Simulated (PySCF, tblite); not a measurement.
# C5H5NS: bond homolysis, EPR parameters, part 2 of 4

tblite 0.8.0 and PySCF 2.14.0. Atoms count from 0. The steps go on from the part before.

### Step 10. Optimising the geometry with GFN2-xTB

This step treats C5H4NS radical, labelled `S=c1cc[c]c[nH]1` (the label fixes atoms and charge, not where charge and spin sit).

The job: settings as JSON, then the geometry in Å.

```
{"job": {"kind": "relax", "xc": "GFN2-xTB", "basis": "xTB"}, "charge": 0, "multiplicity": 2}
S      3.056300     0.178200    -0.020700
C      1.369700     0.141900    -0.032900
C      0.518900     1.261000    -0.017100
C     -0.862100     1.137900    -0.035400
C     -1.459800    -0.171000     0.012600
C     -0.635000    -1.250900     0.002600
N      0.719700    -1.075200    -0.005100
H      0.985300     2.260000    -0.027600
H     -1.488300     2.004100    -0.024200
H     -0.988700    -2.283700     0.029300
H      1.330000    -1.892600     0.006400
```

Standard output:

```text
step      E/eV     max force
  0    -511.40978    1.672
  1    -511.47691    0.600
  2    -511.49587    0.401
  3    -511.51068    0.195
  4    -511.51237    0.155
  5    -511.51410    0.100
  6    -511.51516    0.088
  7    -511.51568    0.051
  8    -511.51590    0.042
  9    -511.51603    0.039
 10    -511.51613    0.026
 11    -511.51619    0.021
 12    -511.51623    0.019
 13    -511.51627    0.015
 14    -511.51629    0.011
 15    -511.51630    0.008
```

The steps of the relaxation:

```
step  energy from step 0 (eV)  largest force (eV/Å)
   0                   0.0000                1.6717
   1                  -0.0671                0.5998
   2                  -0.0861                0.4014
   3                  -0.1009                0.1946
   4                  -0.1026                0.1549
   5                  -0.1043                0.1005
   6                  -0.1054                0.0876
   7                  -0.1059                0.0509
   8                  -0.1061                0.0417
   9                  -0.1062                0.0392
  10                  -0.1063                0.0257
  11                  -0.1064                0.0208
  12                  -0.1064                0.0186
  13                  -0.1065                0.0153
  14                  -0.1065                0.0107
  15                  -0.1065                0.0082
```

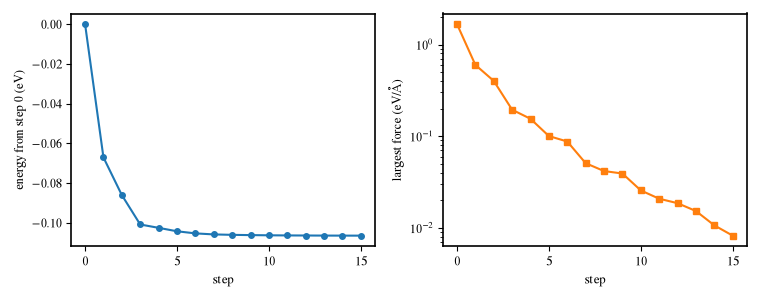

Energy and force, step by step.

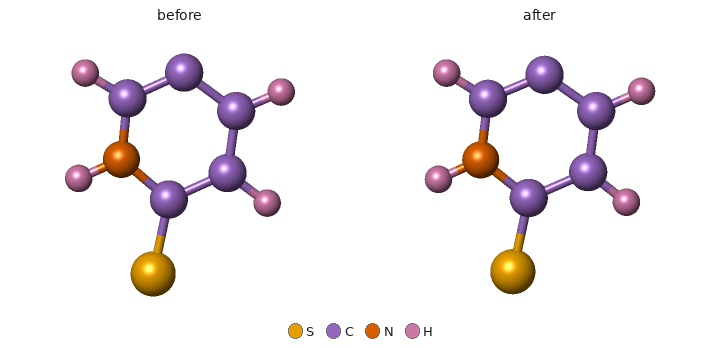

Before and after, at one scale.

Close pairs (by a distance rule), those that changed most:

```
 bond  before (Å)  after (Å)  change (Å)
C3–C4       1.440      1.398      -0.042
C2–H7       1.103      1.079      -0.024
C1–N6       1.380      1.359      -0.021
C2–C3       1.387      1.369      -0.017
C4–C5       1.359      1.343      -0.016
C5–H9       1.092      1.078      -0.014
S0–C1       1.687      1.675      -0.012
C3–H8       1.069      1.080      +0.011
```

The final coordinates are the input of the step that follows.

### Step 11. Infrared spectrum with GFN2-xTB

The job: settings as JSON, then the geometry in Å.

```
{"job": {"kind": "ir", "xc": "GFN2-xTB", "basis": "xTB"}, "charge": 0, "multiplicity": 2}
S      3.014508     0.159445    -0.025177
C      1.339943     0.129456    -0.016563
C      0.502070     1.270622    -0.023898
C     -0.860426     1.136113    -0.018264
C     -1.406406    -0.150699    -0.001785
C     -0.622763    -1.241531     0.008567
N      0.737341    -1.088865    -0.001740
H      0.976153     2.239515    -0.034658
H     -1.500527     2.005737    -0.025622
H     -0.989880    -2.255415     0.025035
H      1.355987    -1.894741     0.001964
```

Standard output:

```text
mode    cm-1     km/mol
  1     143.3      6.57
  2     229.1      6.35
  3     245.0      2.00
  4     393.5      9.92
  5     421.5     10.98
  6     561.9      0.41
  7     606.2      0.35
  8     661.0    107.34
  9     713.1     57.77
 10     784.5      0.54
 11     837.7      0.25
 12     909.8      0.08
 13     932.0     77.17
 14    1052.9     56.89
 15    1065.0     31.06
 16    1115.6      9.19
 17    1166.9      1.82
 18    1223.2      6.84
 19    1300.4      2.92
 20    1317.7      7.02
 21    1388.5      1.53
 22    1484.2     92.61
 23    1551.3     40.03
 24    3078.3     14.82
 25    3093.9      6.18
 26    3100.7      2.22
 27    3330.1     21.51
ZPE 195.634  H(298)-E 214.087  G(298)-E 114.459 kJ/mol  S 334.15 J/(mol K)
```

The strongest bands and the atoms that carry them (share of the mass-weighted mode):

```
cm⁻¹  km/mol                                atoms
 661   107.3                    H10 63 %, N6 15 %
 713    57.8   C5 25 %, S0 18 %, C4 17 %, C3 12 %
 932    77.2            C2 32 %, N6 31 %, C4 17 %
1053    56.9  H7 20 %, H9 13 %, C4 12 %, H10 12 %
1065    31.1            C1 29 %, C5 26 %, N6 16 %
1484    92.6   C3 34 %, C2 20 %, N6 16 %, C4 13 %
1551    40.0            C4 36 %, C5 28 %, C2 19 %
3330    21.5                             H10 94 %
```

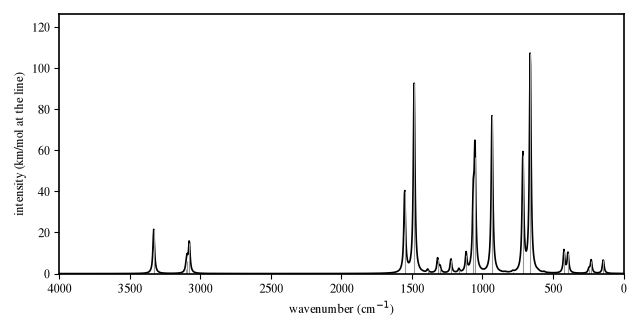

The infrared spectrum from these modes, unscaled. Lines are broadened to a width of 14 cm⁻¹ (Lorentzian).

### Step 12. Geometry optimisation at PBE0-D3(BJ)/def2-SVP

This step treats C₅H₄NS radical, labelled `S=c1cc[c]c[nH]1` (the label fixes atoms and charge, not where charge and spin sit).

Settings changed since step 11:

```diff
@@ -1,2 +1,2 @@
-{"job": {"kind": "ir", "xc": "GFN2-xTB", "basis": "xTB"}, "charge": 0, "multiplicity": 2}
+{"job": {"xc": "PBE0", "basis": "def2-SVP", "d3": "d3bj", "grid": 1, "kind": "geom"}, "charge": 0, "multiplicity": 2}
 S      3.014508     0.159445    -0.025177
```

Standard output:

```text
step   0  E = -645.06737189  max force = 0.038569
step   1  E = -645.06968932  max force = 0.011367
step   2  E = -645.06998936  max force = 0.002373
step   3  E = -645.07002635  max force = 0.002289
step   4  E = -645.07003553  max force = 0.000402
optimisation converged
```

It took 83 s on 1 thread of Arm Neoverse N1, shared host.

Along the way:

```
step  energy from step 0 (eV)  largest force component (eV/Å)
   0                   0.0000                          1.9833
   1                  -0.0631                          0.5845
   2                  -0.0712                          0.1220
   3                  -0.0722                          0.1177
   4                  -0.0725                          0.0207
```

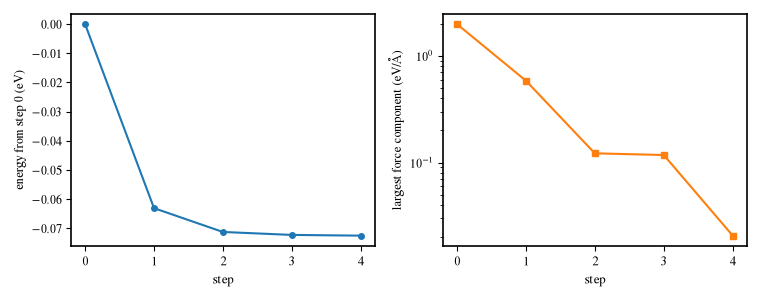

Energy and largest force along the relaxation.

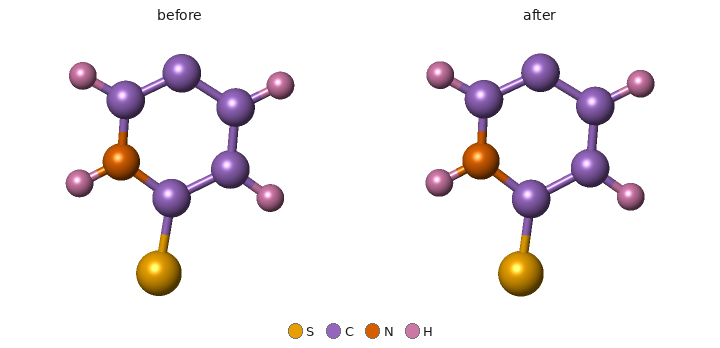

Before and after, at one scale.

Close pairs (by a distance rule), those that changed most:

```
 bond  before (Å)  after (Å)  change (Å)
C1–C2       1.416      1.440      +0.024
C1–N6       1.359      1.382      +0.022
C3–H8       1.080      1.093      +0.014
S0–C1       1.675      1.661      -0.014
C5–H9       1.078      1.092      +0.013
C2–H7       1.079      1.091      +0.012
C4–C5       1.343      1.350      +0.007
C3–C4       1.398      1.403      +0.005
```

The end geometry stands in the next job.

```
                         at the end point                value
  point group (found at 0.08 Å tolerance)                   Cs
rotational constants (GHz, main isotopes)  5.628, 1.742, 1.330
                        dipole moment (D)                 4.31
                                     ⟨S²⟩                0.764
```

### Step 13. Single point (C₅H₄NS radical, S=c1cc[c]c[nH]1): M06-2X/def2-TZVP

Geometry: PBE0-D3(BJ)/def2-SVP.

The job: settings as JSON, then the geometry in Å.

```
{"job": {"kind": "sp", "xc": "M06-2X", "basis": "def2-TZVP", "grid": 3}, "charge": 0, "multiplicity": 2}
S      3.031752     0.216736    -0.033166
C      1.372468     0.135478    -0.017508
C      0.487832     1.271670    -0.022931
C     -0.878894     1.134806    -0.016375
C     -1.399466    -0.168219     0.001564
C     -0.620163    -1.271130     0.011177
N      0.731319    -1.088438    -0.002835
H      0.959743     2.254943    -0.035146
H     -1.527555     2.015003    -0.025002
H     -0.982424    -2.300945     0.025782
H      1.358499    -1.889504    -0.001797
```

Standard output:

```text
coarse grid: 47224 points
cycle   1  E = -645.6693119786  dE =  1.623e+00  |g| = 3.517e-01  |ddm| = 2.082e+00
cycle   2  E = -645.5904005464  dE =  7.891e-02  |g| = 5.592e-01  |ddm| = 1.374e+00
cycle   3  E = -645.7642585188  dE = -1.739e-01  |g| = 4.792e-02  |ddm| = 7.494e-01
cycle   4  E = -645.7659706404  dE = -1.712e-03  |g| = 3.102e-02  |ddm| = 9.296e-02
cycle   5  E = -645.7665818220  dE = -6.112e-04  |g| = 1.195e-02  |ddm| = 4.514e-02
cycle   6  E = -645.7667114181  dE = -1.296e-04  |g| = 6.449e-03  |ddm| = 1.932e-02
cycle   7  E = -645.7667559122  dE = -4.449e-05  |g| = 2.739e-03  |ddm| = 1.363e-02
cycle   8  E = -645.7667682615  dE = -1.235e-05  |g| = 1.536e-03  |ddm| = 6.401e-03
cycle   9  E = -645.7667732785  dE = -5.017e-06  |g| = 7.186e-04  |ddm| = 3.996e-03
final grid: 142608 points
cycle  10  E = -645.7674603373  dE = -1.021e-05  |g| = 1.407e-03  |ddm| = 1.886e-02
cycle  11  E = -645.7674610499  dE = -7.126e-07  |g| = 1.084e-03  |ddm| = 2.821e-03
cycle  12  E = -645.7674616606  dE = -6.107e-07  |g| = 3.880e-04  |ddm| = 1.394e-03
cycle  13  E = -645.7674618530  dE = -1.925e-07  |g| = 2.070e-04  |ddm| = 5.885e-04
cycle  14  E = -645.7674620081  dE = -1.551e-07  |g| = 1.065e-04  |ddm| = 7.284e-04
cycle  15  E = -645.7674620555  dE = -4.738e-08  |g| = 7.192e-05  |ddm| = 5.010e-04
cycle  16  E = -645.7674620648  dE = -9.296e-09  |g| = 2.055e-05  |ddm| = 2.423e-04
converged SCF energy = -645.7674620648
```

Run time: 2 min. Hardware: 1 thread of Arm Neoverse N1, shared host; peak memory 0.91 GiB.

### Step 14. Optimising the geometry with GFN2-xTB

This step treats C5H4NS radical, labelled `S=c1ccc[c][nH]1` (the label fixes atoms and charge, not where charge and spin sit).

The job: settings as JSON, then the geometry in Å.

```
{"job": {"kind": "relax", "xc": "GFN2-xTB", "basis": "xTB"}, "charge": 0, "multiplicity": 2}
S      3.056300     0.178200    -0.020700
C      1.369700     0.141900    -0.032900
C      0.518900     1.261000    -0.017100
C     -0.862100     1.137900    -0.035400
C     -1.459800    -0.171000     0.012600
C     -0.635000    -1.250900     0.002600
N      0.719700    -1.075200    -0.005100
H      0.985300     2.260000    -0.027600
H     -1.488300     2.004100    -0.024200
H     -2.546900    -0.304200     0.011000
H      1.330000    -1.892600     0.006400
```

Standard output:

```text
step      E/eV     max force
  0    -511.80160    1.761
  1    -511.87563    0.591
  2    -511.89743    0.345
  3    -511.91031    0.185
  4    -511.91215    0.125
  5    -511.91304    0.087
  6    -511.91393    0.089
  7    -511.91432    0.044
  8    -511.91444    0.028
  9    -511.91451    0.026
 10    -511.91456    0.016
 11    -511.91458    0.012
 12    -511.91459    0.010
 13    -511.91461    0.012
 14    -511.91462    0.010
 15    -511.91463    0.005
```

Relaxation path:

```
step  energy from step 0 (eV)  largest force (eV/Å)
   0                   0.0000                1.7614
   1                  -0.0740                0.5911
   2                  -0.0958                0.3452
   3                  -0.1087                0.1855
   4                  -0.1105                0.1247
   5                  -0.1114                0.0873
   6                  -0.1123                0.0892
   7                  -0.1127                0.0436
   8                  -0.1128                0.0282
   9                  -0.1129                0.0257
  10                  -0.1130                0.0164
  11                  -0.1130                0.0122
  12                  -0.1130                0.0104
  13                  -0.1130                0.0121
  14                  -0.1130                0.0105
  15                  -0.1130                0.0049
```

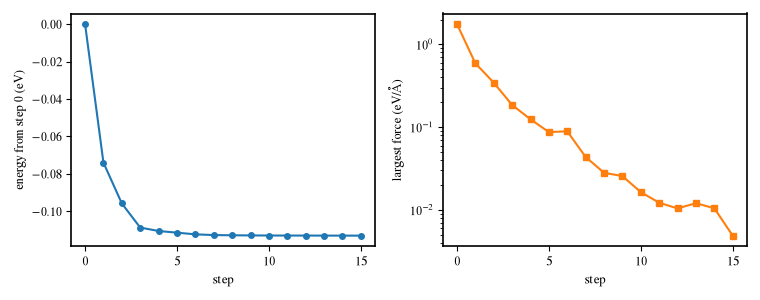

Energy and force, step by step.

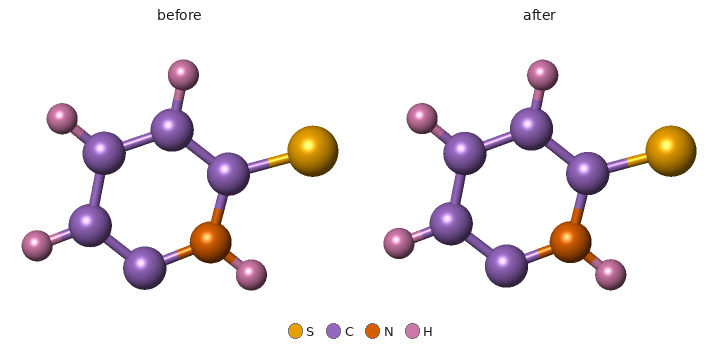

Before and after, at one scale.

Close pairs (by a distance rule), those that changed most:

```
 bond  before (Å)  after (Å)  change (Å)
C5–N6       1.366      1.321      -0.045
C3–C4       1.440      1.405      -0.035
C2–H7       1.103      1.078      -0.025
S0–C1       1.687      1.664      -0.023
C4–H9       1.095      1.076      -0.019
C2–C3       1.387      1.370      -0.016
C3–H8       1.069      1.080      +0.011
C1–N6       1.380      1.387      +0.007
```

The final coordinates are the input of the step that follows.

### Step 15. Harmonic vibrations with GFN2-xTB

The job: settings as JSON, then the geometry in Å.

```
{"job": {"kind": "ir", "xc": "GFN2-xTB", "basis": "xTB"}, "charge": 0, "multiplicity": 2}
S      3.017406     0.173253    -0.024296
C      1.354059     0.146587    -0.016833
C      0.507771     1.269348    -0.024483
C     -0.854347     1.121188    -0.017134
C     -1.437343    -0.156532    -0.000180
C     -0.597551    -1.233302     0.005548
N      0.715069    -1.084202    -0.003023
H      0.967240     2.244186    -0.035294
H     -1.493093     1.992048    -0.024432
H     -2.506160    -0.282164     0.008387
H      1.314820    -1.901335     0.001295
```

Standard output:

```text
mode    cm-1     km/mol
  1     137.7      4.73
  2     288.4      6.60
  3     330.5      3.46
  4     427.4      3.09
  5     427.9      0.02
  6     578.3     25.48
  7     618.5      5.31
  8     698.5     94.05
  9     713.6     32.20
 10     761.9      8.95
 11     851.0      0.16
 12     902.8      0.39
 13     931.2     22.55
 14    1072.6      4.17
 15    1098.2     59.77
 16    1117.3     41.43
 17    1162.7      5.37
 18    1216.9      2.56
 19    1258.2      9.33
 20    1352.7      4.36
 21    1384.2     25.32
 22    1435.6     45.14
 23    1569.0     60.77
 24    3075.1     15.50
 25    3113.8      4.97
 26    3123.7     15.09
 27    3372.7     33.42
ZPE 197.505  H(298)-E 215.300  G(298)-E 117.064 kJ/mol  S 329.49 J/(mol K)
```

The strongest bands and the atoms that carry them (share of the mass-weighted mode):

```
cm⁻¹  km/mol                                atoms
 578    25.5   C3 26 %, C5 24 %, N6 20 %, C2 18 %
 698    94.0                             H10 75 %
 714    32.2   C5 24 %, S0 19 %, C3 18 %, C4 12 %
1098    59.8  H8 30 %, C5 15 %, H10 14 %, C4 12 %
1117    41.4            C1 43 %, H9 19 %, C3 12 %
1436    45.1   C3 33 %, C1 24 %, C2 15 %, C4 13 %
1569    60.8   C5 27 %, C2 26 %, C3 21 %, C4 14 %
3373    33.4                             H10 94 %
```

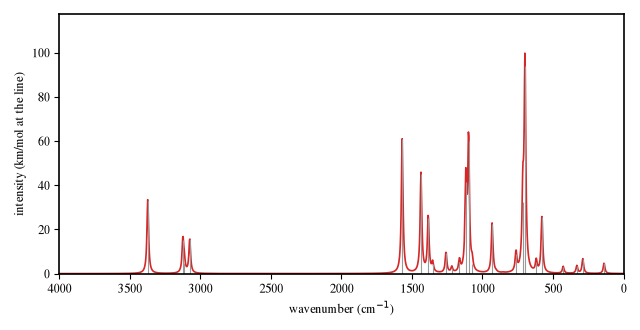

The infrared spectrum from these modes, unscaled. Lines are broadened to a width of 14 cm⁻¹ (Lorentzian).

### Step 16. Optimising the geometry at PBE0-D3(BJ)/def2-SVP

This step treats C₅H₄NS radical, labelled `S=c1ccc[c][nH]1` (the label fixes atoms and charge, not where charge and spin sit).

Settings changed since step 15:

```diff
@@ -1,2 +1,2 @@
-{"job": {"kind": "ir", "xc": "GFN2-xTB", "basis": "xTB"}, "charge": 0, "multiplicity": 2}
+{"job": {"xc": "PBE0", "basis": "def2-SVP", "d3": "d3bj", "grid": 1, "kind": "geom"}, "charge": 0, "multiplicity": 2}
 S      3.017406     0.173253    -0.024296
```

Standard output:

```text
step   0  E = -645.07133581  max force = 0.030084
step   1  E = -645.07433408  max force = 0.010872
step   2  E = -645.07465184  max force = 0.000985
step   3  E = -645.07465561  max force = 0.000142
optimisation converged
```

Wall time 65 s (1 thread of Arm Neoverse N1, shared host).

Step by step:

```
step  energy from step 0 (eV)  largest force component (eV/Å)
   0                   0.0000                          1.5470
   1                  -0.0816                          0.5591
   2                  -0.0902                          0.0507
   3                  -0.0903                          0.0073
```

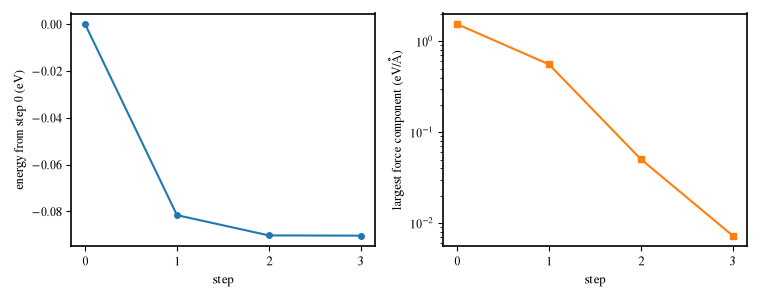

Energy and force, step by step.

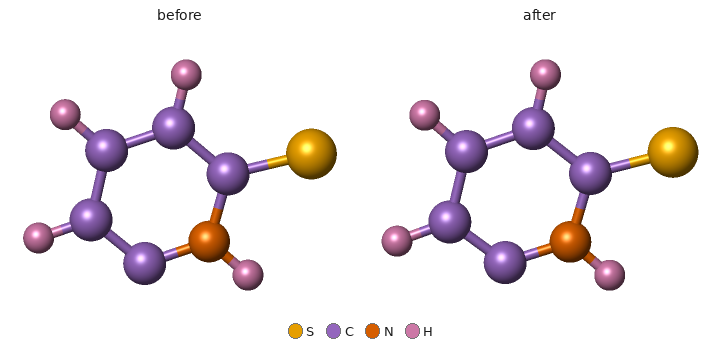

Before and after, at one scale.

Distances of close pairs at the start and the end, largest changes first:

```
 bond  before (Å)  after (Å)  change (Å)
C1–C2       1.406      1.434      +0.028
C3–C4       1.405      1.428      +0.023
C1–N6       1.387      1.405      +0.018
C3–H8       1.080      1.094      +0.014
C4–H9       1.076      1.089      +0.013
C2–H7       1.078      1.090      +0.012
C4–C5       1.366      1.354      -0.012
S0–C1       1.664      1.653      -0.011
```

The end geometry stands in the next job.

```
                         at the end point                value
  point group (found at 0.08 Å tolerance)                   Cs
rotational constants (GHz, main isotopes)  6.162, 1.668, 1.313
                        dipole moment (D)                 4.07
                                     ⟨S²⟩                0.762
```

### Step 17. Single point (C₅H₄NS radical, S=c1ccc[c][nH]1): M06-2X/def2-TZVP

Geometry: PBE0-D3(BJ)/def2-SVP.

The job: settings as JSON, then the geometry in Å.

```
{"job": {"kind": "sp", "xc": "M06-2X", "basis": "def2-TZVP", "grid": 3}, "charge": 0, "multiplicity": 2}
S      3.048920     0.206927    -0.029514
C      1.396766     0.152566    -0.019812
C      0.494998     1.267672    -0.027892
C     -0.866521     1.108881    -0.019043
C     -1.474413    -0.182799    -0.001234
C     -0.589476    -1.207031     0.006617
N      0.733518    -1.086086    -0.001705
H      0.948516     2.258498    -0.041520
H     -1.510853     1.992780    -0.025747
H     -2.554133    -0.327370     0.005980
H      1.341989    -1.901617     0.004837
```

Standard output:

```text
coarse grid: 47224 points
cycle   1  E = -645.6743158259  dE =  1.626e+00  |g| = 3.603e-01  |ddm| = 2.109e+00
cycle   2  E = -645.4439670746  dE =  2.303e-01  |g| = 7.187e-01  |ddm| = 1.388e+00
cycle   3  E = -645.7591516049  dE = -3.152e-01  |g| = 1.142e-01  |ddm| = 9.126e-01
cycle   4  E = -645.7659405462  dE = -6.789e-03  |g| = 6.589e-02  |ddm| = 1.668e-01
cycle   5  E = -645.7692740459  dE = -3.333e-03  |g| = 2.291e-02  |ddm| = 9.892e-02
cycle   6  E = -645.7700859816  dE = -8.119e-04  |g| = 1.293e-02  |ddm| = 6.346e-02
cycle   7  E = -645.7704998872  dE = -4.139e-04  |g| = 5.348e-03  |ddm| = 6.443e-02
cycle   8  E = -645.7705637648  dE = -6.388e-05  |g| = 2.788e-03  |ddm| = 2.740e-02
cycle   9  E = -645.7705717272  dE = -7.962e-06  |g| = 9.414e-04  |ddm| = 7.468e-03
final grid: 142608 points
cycle  10  E = -645.7712760723  dE = -9.404e-06  |g| = 1.875e-03  |ddm| = 1.749e-02
cycle  11  E = -645.7712766168  dE = -5.445e-07  |g| = 1.718e-03  |ddm| = 3.580e-03
cycle  12  E = -645.7712780650  dE = -1.448e-06  |g| = 3.166e-04  |ddm| = 1.906e-03
cycle  13  E = -645.7712782286  dE = -1.636e-07  |g| = 2.091e-04  |ddm| = 6.233e-04
cycle  14  E = -645.7712783425  dE = -1.139e-07  |g| = 1.172e-04  |ddm| = 6.005e-04
cycle  15  E = -645.7712783897  dE = -4.722e-08  |g| = 5.768e-05  |ddm| = 4.627e-04
cycle  16  E = -645.7712784009  dE = -1.122e-08  |g| = 2.078e-05  |ddm| = 2.766e-04
cycle  17  E = -645.7712784018  dE = -8.631e-10  |g| = 9.508e-06  |ddm| = 6.922e-05
converged SCF energy = -645.7712784018
```

It took 2.4 min on 1 thread of Arm Neoverse N1, shared host; peak memory 0.91 GiB.

(Continued in part 3 of 4.)
